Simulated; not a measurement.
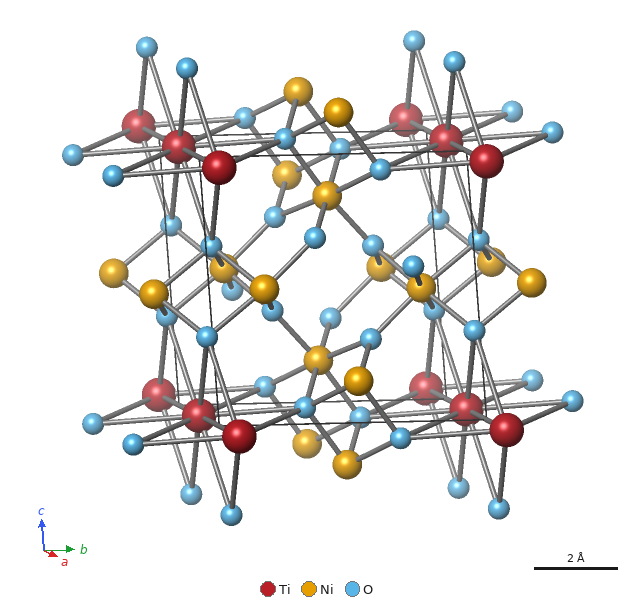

A ball-and-stick rendering, viewed slightly off an axis. The edges of the simulation cell are marked. The first bonded neighbours in the surrounding cells are also shown.

```
CELL_PARAMETERS angstrom
0.00000 0.00000 2.85180
4.49312 -4.49312 1.42590
4.49312 4.49312 -1.42590
ATOMIC_POSITIONS crystal
Ti 0.50000 0.00000 0.00000
Ni 0.16757 0.18266 0.51780
Ni 0.35023 0.48220 0.18266
Ni 0.83243 0.81734 0.48220
Ni 0.64977 0.51780 0.81734
O 0.19834 0.95073 0.34741
O 0.14907 0.65259 0.95073
O 0.80166 0.04927 0.65259
O 0.85093 0.34741 0.04927
O 0.15802 0.38716 0.70320
O 0.54518 0.29680 0.38716
O 0.84198 0.61284 0.29680
O 0.45482 0.70320 0.61284
```

The calculation used DFT, PAW plane waves, r2SCAN, with a 500 eV plane-wave basis, a 7×7×7 mesh of k-points, Fermi-Dirac smearing of 0.031 eV, no spin polarisation (a spin-restricted run, not always the ground state). The pressure of the cell is 18 GPa.

Question: Predict the Bader charges.

Answer: Ti +1.64 e; Ni +1.52 e; O -1.04 to -0.89 e.

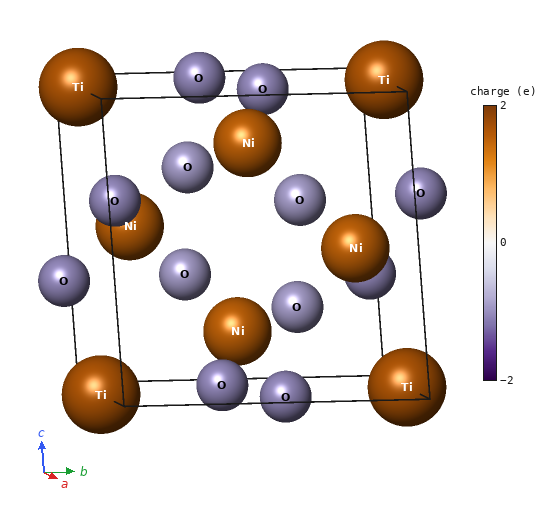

The atoms coloured by those charges.

Note that this is a generated cell, made by putting these elements into a known structure type (the compound may or may not exist in this form), and that it hasn't been relaxed. It was run through an electronic-structure code as a DFT input.

At this level of theory the cell isn't at rest (compressed, at 18 GPa and force components up to 2.9 eV/Å), so its distances can differ from those at equilibrium, the more so the softer the solid.

Time and hardware: the run behind this (13 atoms in its input) took 3.2 min of wall time on one thread (processor not recorded). The program was a development build.
